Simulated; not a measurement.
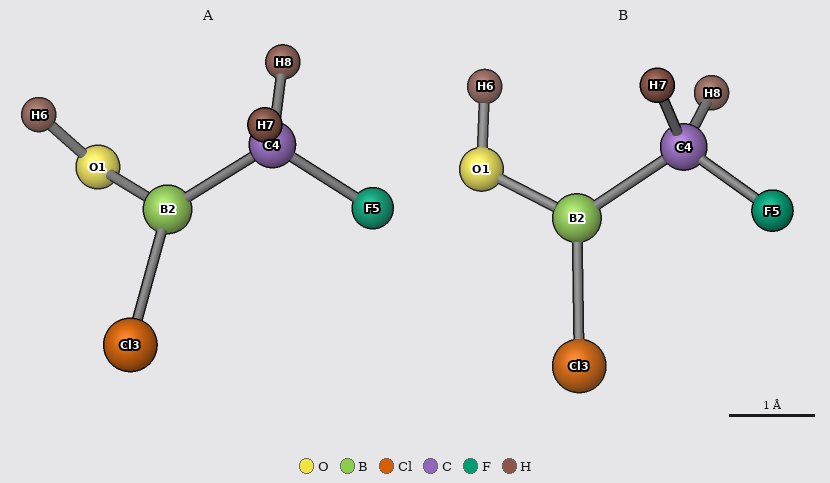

Two geometries of CH3BClFO, drawn at one scale. One is the start of a relaxation, the other its converged end. The picture is a ball-and-stick view, seen at a tilt.

The calculation used RKS LDA/def2-SVP. Settings: no spin polarisation; force threshold 0.015 eV/Å; at most 40 steps.

Question: Which of the two is the end point?

Answer: Structure B is the relaxed one. The run was meant to prepare an end point of a later path (torsion) calculation, from a guessed geometry; whether the relaxed structure still is that end point isn't judged here. After 15 geometry steps the energy has fallen by 83.7 kJ/mol. The largest force component goes from 2.8 to 0.006 eV/Å. The largest move after the best rigid fit is that of Cl3, 0.76 Å. Largest moves by element: Cl 0.76 Å, O 0.72 Å, H 0.63 Å, F 0.61 Å, B 0.13 Å, C 0.11 Å. Some distances before and after: B2–Cl3 1.814 → 1.745 Å, O1–B2 1.413 → 1.345 Å, C4–F5 1.420 → 1.360 Å, C4–H7 1.070 → 1.123 Å. Bond angles that change, for instance: B2–O1–H6 107.4° → 114.1°, B2–C4–H7 113.5° → 108.8°, B2–C4–F5 109.7° → 114.3°. Among other motions, groups turn about O1–B2 by about 85°, B2–C4 by about 60°.

Cost: the LDA/def2-SVP relaxation behind this (8 atoms in its input) took 66 s on one thread of Arm Neoverse N1. Command: `dft run input.yaml --threads 1 --pin off --max-ram 2048MiB --backend cpu --events-out ev --progress --plain --runs-dir out`. The host was shared, and the program was a development build.
